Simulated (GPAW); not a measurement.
## Ti2NS2 MXene monolayer: dipole along the normal against field, fitted and tested on a withheld row

System: Ti2NS2 MXene monolayer, 2 S, 2 Ti and 1 N in the cell. Cell as run: a = 3.161, b = 3.161, c = 21.464 Å, angles 90.0, 90.0, 120.0°, 5 atoms. From the study “Screening of a field by Ti2NS2 MXene monolayer”.

Method: GPAW, PAW setups; layer in a repeated cell with vacuum, relaxation of atoms and in-plane cell; induced dipole against applied field (GPAW 26.7.0). Settings shared by all rows: cutoff 500 eV. The cell holds an odd number of electrons, so without spin polarisation it must come out metallic and without a moment, whatever its true state. The layer's cell and atoms come from the relaxation; spin-orbit coupling and temperature are left out.

The table, with one value held back:

```tsv
field (V/Å)	dipole along the normal (e·Å)
-0.2	-0.0707
-0.1	?
-0.05	-0.0177
0	0.0008
0.05	0.0177
0.1	0.0353
0.2	0.0707
0.3	0.1060
```

Fit the rows given and predict the dipole along the normal at field = -0.1 V/Å.

**Law.** In a weak field the induced dipole is proportional to the field, so the points should lie on a straight line whose intercept is the permanent dipole. In symbols, p = c0 + c1 F, with dipole along the normal in e·Å.

**Fit.** Least squares on 7 rows: the means are 0.0571429 for F and 0.0203 for the value; the sums about the means are Sxx = 0.162143 and Sxy = 0.05726. So c1 = Sxy/Sxx = 0.353145 and c0 = 0.0203 − c1 × 0.0571429 = 1.2026e-4.

```tsv
field (V/Å)	computed	fit	computed − fit
-0.2	-0.0707	-0.07051	-0.00019
-0.05	-0.0177	-0.01754	-0.00016
0	0.0008	0.00012	0.00068
0.05	0.0177	0.01778	-0.00008
0.1	0.0353	0.03543	-0.00013
0.2	0.0707	0.07075	-0.00005
0.3	0.1060	0.10606	-0.00006
```

The slope, 0.353 e Å²/V, is the response of the cell; times 14.40 eV Å it is a polarisability volume α of 5.09 Å³. Over the cell's area of 8.653 Å², 4πα/A = 7.38 Å, which in a slab model is d (1 − 1/ε).

**Prediction.** At field = -0.1 V/Å the law predicts -0.03519 e·Å. The computed value is -0.0353 e·Å, 0.00011 below the prediction (0.3 % of it). The row lies between fitted rows, so this is an interpolation. The miss is smaller than the rms residual of the fit, 0.00028.

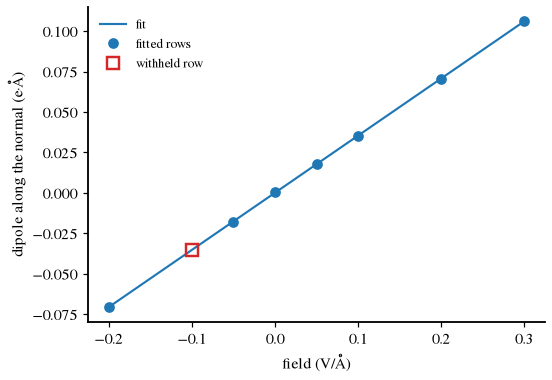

The rows, the fitted law and the withheld row.

Wall times in the study that this comes from, which may hold more runs than are used here (GPAW, whole script, PBE, Ti2S2N, 5 atoms, k-mesh 12×12, cutoff 500 eV): 8 runs, 56 s to 4 min each, on 1 thread of Intel Xeon Platinum 8488C (Sapphire Rapids), shared host.

[Logs are printed without paths, hosts, clocks, repeated set-up lines and the standing remarks that a program may print on its own settings, such as how far it seeks lower states.]

[Hosts, paths, dates, database ids (printed as entryN), source tags and the programs' standing remarks are cut or masked in the printed files.]
